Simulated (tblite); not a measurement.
**Frequency calculation of SiH$_{3}$ (charge +1)**

SiH$_{3}$, charge +1, SMILES [SiH3+], computed with GFN2-xTB harmonic vibrations, gas phase (tblite 0.8.0).

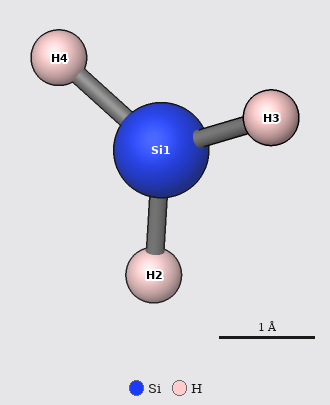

*The structure (ball-and-stick view, seen at a tilt; atoms are numbered from 1 in the order of the input).*

Bond lengths as drawn: H–Si 1.46 Å.

**Input file**
```
{"job": {"kind": "ir", "xc": "GFN2-xTB", "basis": "xTB"}, "charge": 1, "multiplicity": 1}
Si     0.005012     0.002468    -0.011302
H     -0.141278     1.459591    -0.013457
H     -1.181164    -0.852717     0.069829
H      1.337897    -0.599796    -0.090778
```

The first line tells a small driver script what to run in tblite; the rest is the geometry in Å.

Command:
```bash
OMP_NUM_THREADS=1 python <driver script> task.json out
```

**The program's output**
```
mode    cm-1     km/mol
  1     670.4    142.74
  2     670.8    142.77
  3     740.0     21.29
  4    2313.6      3.13
  5    2319.1     72.30
  6    2320.7     74.04
ZPE 54.038  H(298)-E 64.868  G(298)-E 3.200 kJ/mol  S 206.84 J/(mol K)
```

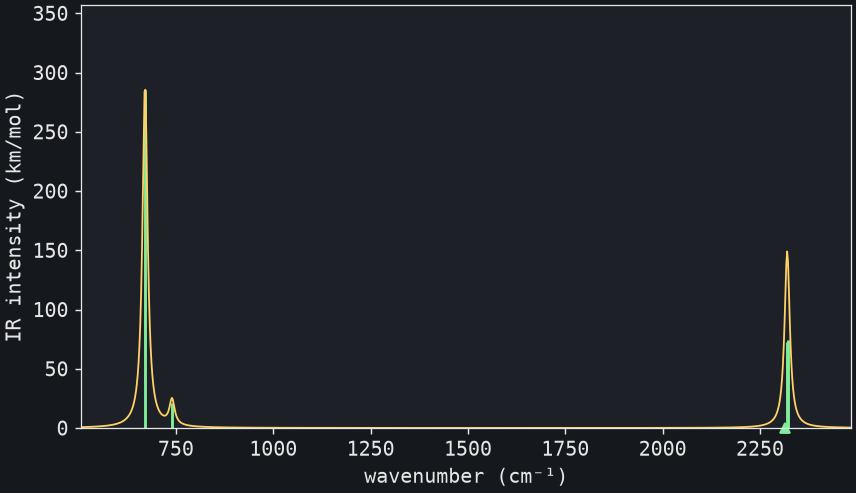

*Harmonic infrared spectrum, unscaled: sticks (degenerate modes added up, dark ones marked on the axis) with a Lorentzian envelope of 16 cm⁻¹ full width, scaled to the tallest stick.*

6 modes from 670 to 2321 cm⁻¹, none imaginary. The strongest line is at 671 cm⁻¹ (286 km/mol). All modes, in cm⁻¹ (km/mol): 670 (143), 671 (143), 740 (21), 2314 (3.1), 2319 (72), 2321 (74).

**Summary**

| quantity | value |
| --- | --- |
| outcome | converged |
| total energy | −75.8784 eV |
| zero-point energy | 12.9150 kcal/mol |
| hardware | 1 CPU thread, shared host |
| peak memory | 0.19 GiB |

Run time: the GFN2-xTB harmonic vibrations run behind this (4 atoms in its input) took 0.06 s on one thread of Arm Neoverse V1. The machine was shared with other jobs.
